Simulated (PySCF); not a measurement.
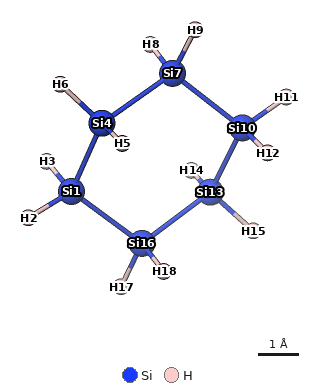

Starting structure of Si6H12. Style: ball-and-stick. Shown at a tilt.

The start comes from GFN2-xTB. Its atoms were then displaced at random by about 0.03 Å.

Theory: PBE0-D3(BJ)/def2-SVP geometry optimisation, gas phase in PySCF.

```xyz
18

Si    1.3339   -0.8645   -1.6733
H     2.0585   -1.8083   -2.3998
H     1.2670    0.3683   -2.6143
Si   -0.8528   -1.4220   -1.4740
H    -1.0042   -2.6996   -0.7182
H    -1.5632   -1.8013   -2.7552
Si   -2.1928    0.1623   -0.3444
H    -2.2614    1.3826   -1.2134
H    -3.6316   -0.2218   -0.1431
Si   -1.2798    0.7835    1.7155
H    -2.1002    1.7934    2.4140
H    -1.3106   -0.3648    2.6139
Si    0.8690    1.4601    1.4327
H     0.9491    2.6858    0.7011
H     1.5397    1.7877    2.7459
Si    2.2193   -0.1302    0.3700
H     3.6340    0.2597    0.2026
H     2.2697   -1.3540    1.2176
```

> What does the optimiser find from here?

After 11 geometry steps the energy has fallen by 46.7 kJ/mol. H5 moves most after the best rigid fit: 0.27 Å. By element the largest moves are H 0.27 Å, Si 0.18 Å. Near-neighbour distances that change, for instance: Si1–H2 1.394 → 1.498 Å, Si10–Si13 2.270 → 2.348 Å, Si13–H14 1.430 → 1.498 Å, Si1–H3 1.552 → 1.498 Å. Among the angles between lasting bonds that change: H5–Si4–H6 99.6° → 108.6°, H2–Si1–Si16 118.0° → 111.1°, H3–Si1–Si4 102.0° → 108.9°.

The structure at the end:

```xyz
18

Si    1.2578   -0.7032   -1.7063
H     2.0790   -1.7161   -2.4430
H     1.2164    0.5569   -2.5152
Si   -0.9366   -1.4776   -1.3916
H    -0.9074   -2.6597   -0.4719
H    -1.5481   -1.8999   -2.6916
Si   -2.1964    0.2288   -0.3867
H    -2.1242    1.4574   -1.2406
H    -3.6318   -0.1761   -0.2525
Si   -1.2636    0.7069    1.7141
H    -2.0851    1.7211    2.4482
H    -1.2236   -0.5522    2.5248
Si    0.9316    1.4794    1.4005
H     0.9016    2.6621    0.4813
H     1.5442    1.9011    2.7001
Si    2.1898   -0.2282    0.3954
H     3.6265    0.1727    0.2630
H     2.1137   -1.4563    1.2496
```

The end point in the same view:

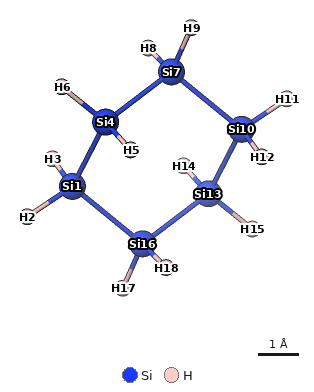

Run time: the PBE0-D3(BJ)/def2-SVP geometry optimisation behind this (18 atoms in its input) took 7.7 min of wall time on one thread of Intel Xeon at 2.5 GHz, with a peak memory of 0.72 GiB. The host was shared with other jobs, which can slow a run.
